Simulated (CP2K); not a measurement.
# AM1 run of CHF2 (difluoromethyl radical)

What is the energy change on altering one bond length of CHF2 (difluoromethyl radical) at AM1? 

Program for the calculation: CP2K 2026.2.

3 further runs of the same task are left out: 3 set aside as unsound or not needed.

### Step 1. The molecule

CHF2 has 4 atoms, charge 0, and is taken as a doublet. As SMILES, `F[CH]F`. The coordinates come from a PBE0-D4/def2-TZVP relaxation.

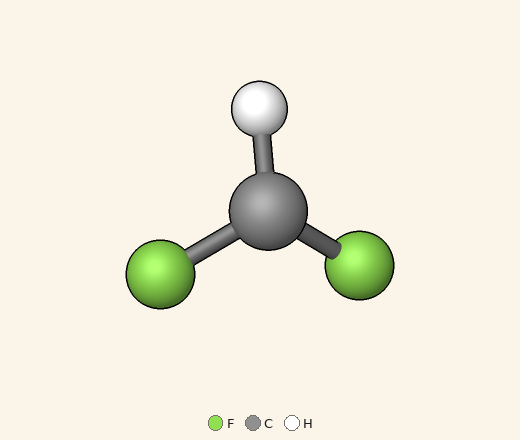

Viewed from a chosen angle; fluorine green, carbon grey, hydrogen white.

### Step 2. A single-point energy at AM1

The input, run.inp:

```
&GLOBAL
 PROJECT run
 RUN_TYPE ENERGY
 PRINT_LEVEL MEDIUM
&END GLOBAL
&FORCE_EVAL
 METHOD QS
 &DFT
  CHARGE 0
  MULTIPLICITY 2
  UKS T
  &QS
   METHOD AM1
   EPS_DEFAULT 1.0E-10
   &SE
    &COULOMB
     CUTOFF [angstrom] 50
     RC_RANGE [angstrom] 0
    &END COULOMB
    &EXCHANGE
     CUTOFF [angstrom] 50
     RC_RANGE [angstrom] 0
    &END EXCHANGE
   &END SE
  &END QS
  &POISSON
   PERIODIC NONE
   POISSON_SOLVER ANALYTIC
  &END POISSON
  &SCF
   SCF_GUESS ATOMIC
   EPS_SCF 1.0E-07
   MAX_SCF 150
   ADDED_MOS 8
   &DIAGONALIZATION
    ALGORITHM STANDARD
   &END DIAGONALIZATION
   &MIXING
    METHOD DIRECT_P_MIXING
    ALPHA 0.4
   &END MIXING
  &END SCF
  &PRINT
   &MOMENTS
    PERIODIC F
    REFERENCE COM
    MAX_MOMENT 1
   &END MOMENTS
   &MO ON
    ENERGIES T
    OCCUPATION_NUMBERS T
    NDIGITS 6
    &EACH
     QS_SCF 0
    &END EACH
    ADD_LAST NUMERIC
   &END MO
   &HIRSHFELD OFF
   &END HIRSHFELD
  &END PRINT
 &END DFT
 &SUBSYS
  &CELL
   ABC [angstrom] 11.9 12 10.4
   PERIODIC NONE
  &END CELL
  &COORD
   F      4.977650     6.428650     5.006950
   C      6.224450     6.227450     5.393050
   F      6.618950     4.997250     5.119050
   H      6.922350     7.002750     5.075550
  &END COORD
 &END SUBSYS
&END FORCE_EVAL
```

Started as:

```sh
$ OMP_NUM_THREADS=1 cp2k.psmp -i run.inp > run.out 2>&1
```

What it wrote:

```text
CP2K| version string:                                       CP2K version 2026.2
[...]
 GLOBAL| Method name                                                        CP2K
[...]
 GLOBAL| Run type                                                         ENERGY
[...]
 *** WARNING in qs_environment.F:2191 :: More ADDED_MOs requested for beta ***
 *** spin than available.                                                  ***
 *** WARNING in qs_environment.F:2210 :: More added MOs requested than     ***
 *** available. The full set of unoccupied MOs will be used. Use           ***
 *** 'ADDED_MOS -1' to always use all available MOs and to get rid of this ***
[...]
                             - Atoms:                                          4
[...]
                             - Spherical basis functions:                     13
[...]
 Number of electrons:                                                         10
[...]
     1 P_Mix/Diag. 0.40E+00    0.0     0.37616045       -37.5502128089 -3.76E+01
[...]
    24 DIIS/Diag.  0.46E-07    0.0     0.00000002       -40.8615982122 -8.53E-14
  *** SCF run converged in    24 steps ***
  Core-core repulsion energy [eV]:                            936.48008134447332
  Core Hamiltonian energy [eV]:                             -1847.23216813682166
  Two-electron integral energy [eV]:                         -402.29709430475060
  Electronic energy [eV]:                                   -2048.38071528919681
  Total energy [eV]:                                        -1111.90063394472372
  Atomic reference energy [eV]:                              1108.10153029477351
  Heat of formation [kcal/mol]:                               -87.60941837929740
[...]
 SE_DIPOLE| Moment [Debye]         -0.92636280      -1.03339578       0.36868738
 SE_DIPOLE| Derivative [a.u.]       0.00000000       0.00000000       0.00000000
 ENERGY| Total FORCE_EVAL ( QS ) energy [hartree]            -40.861598212206431
[...]
```

Wall time 0.94 s (1 thread of Intel Xeon 6975P-C (Granite Rapids), shared host); peak memory 0.18 GiB.

### Step 3. The distorted shape

The input, run.inp:

```
&GLOBAL
  PROJECT run
  RUN_TYPE ENERGY
  PRINT_LEVEL MEDIUM
&END GLOBAL
&FORCE_EVAL
  METHOD Quickstep
  &DFT
    MULTIPLICITY 2
    UKS T
    ! Quickstep
    &QS
      METHOD AM1
      EPS_DEFAULT 1.0E-10
      &SE
        &COULOMB
          CUTOFF [angstrom] 50
          RC_RANGE [angstrom] 0
        &END COULOMB
        &EXCHANGE
          CUTOFF [angstrom] 50
          RC_RANGE [angstrom] 0
        &END EXCHANGE
      &END SE
    &END QS
    ! isolated system
    &POISSON
      PERIODIC NONE
      POISSON_SOLVER ANALYTIC
    &END POISSON
    &SCF
      SCF_GUESS ATOMIC
      EPS_SCF 1.0E-07
      MAX_SCF 150
      ADDED_MOS 8
      &DIAGONALIZATION
        ALGORITHM STANDARD
      &END DIAGONALIZATION
      &MIXING
        METHOD DIRECT_P_MIXING
        ALPHA 0.4
      &END MIXING
    &END SCF
    ! extra output
    &PRINT
      &MOMENTS
        PERIODIC F
        REFERENCE COM
        MAX_MOMENT 1
      &END MOMENTS
      &MO ON
        ENERGIES T
        OCCUPATION_NUMBERS T
        NDIGITS 6
        &EACH
          QS_SCF 0
        &END EACH
        ADD_LAST NUMERIC
      &END MO
      &HIRSHFELD OFF
      &END HIRSHFELD
    &END PRINT
  &END DFT
  ! atoms, cell and kinds
  &SUBSYS
    &CELL
      ABC 12.4 12.5 10.5
      PERIODIC NONE
    &END CELL
    &COORD
      F      5.018290     6.446071     5.117896
      C      6.265090     6.244871     5.503996
      F      6.659590     5.014671     5.229996
      H      7.381710     7.485329     4.996004
    &END COORD
  &END SUBSYS
&END FORCE_EVAL
```

Started as:

```sh
$ OMP_NUM_THREADS=1 cp2k.psmp -i run.inp -o run.out
```

What it wrote:

```text
CP2K| version string:                                       CP2K version 2026.2
[...]
 GLOBAL| Method name                                                        CP2K
[...]
 GLOBAL| Run type                                                         ENERGY
[...]
 *** WARNING in qs_environment.F:2191 :: More ADDED_MOs requested for beta ***
 *** spin than available.                                                  ***
 *** WARNING in qs_environment.F:2210 :: More added MOs requested than     ***
 *** available. The full set of unoccupied MOs will be used. Use           ***
 *** 'ADDED_MOS -1' to always use all available MOs and to get rid of this ***
[...]
                             - Atoms:                                          4
[...]
                             - Spherical basis functions:                     13
[...]
 Number of electrons:                                                         10
[...]
     1 P_Mix/Diag. 0.40E+00    0.0     0.39389559       -37.6849863058 -3.77E+01
[...]
    25 DIIS/Diag.  0.62E-07    0.0     0.00000003       -40.7703030127 -1.35E-13
  *** SCF run converged in    25 steps ***
  Core-core repulsion energy [eV]:                            907.52662940454354
  Core Hamiltonian energy [eV]:                             -1841.22770698248837
  Two-electron integral energy [eV]:                         -351.43057529821567
  Electronic energy [eV]:                                   -2016.94299463159632
  Total energy [eV]:                                        -1109.41636522705267
  Atomic reference energy [eV]:                              1108.10153029477351
  Heat of formation [kcal/mol]:                               -30.32081624918941
[...]
 SE_DIPOLE| Moment [Debye]         -0.22579358      -0.22572032       0.42465398
 SE_DIPOLE| Derivative [a.u.]       0.00000000       0.00000000       0.00000000
 ENERGY| Total FORCE_EVAL ( QS ) energy [hartree]            -40.770303012713207
[...]
```

Run time: 1 s. Hardware: 1 thread of Intel Xeon 6975P-C (Granite Rapids), shared host; peak memory 0.18 GiB.

### Step 4. Summary of results

Level: AM1.

```
                                                         quantity           value
                                        first shape: total energy    -40.86160 Eh
                                       first shape: dipole moment          1.44 D
                  first shape: HOMO energy (highest over α and β)       -10.17 eV
                   first shape: LUMO energy (lowest over α and β)         0.30 eV
                                   first shape: heat of formation  -87.6 kcal/mol
                                    distorted shape: total energy    -40.77030 Eh
                                   distorted shape: dipole moment          0.53 D
              distorted shape: HOMO energy (highest over α and β)        -9.86 eV
               distorted shape: LUMO energy (lowest over α and β)        -0.11 eV
                               distorted shape: heat of formation  -30.3 kcal/mol
energy change with the C2–H4 bond stretched from 1.090 to 1.745 Å        2.484 eV
```

With the C2–H4 bond stretched from 1.090 to 1.745 Å the energy rises by 2.48 eV (240 kJ/mol). The first shape isn't relaxed at this level, so the change isn't measured from a minimum.
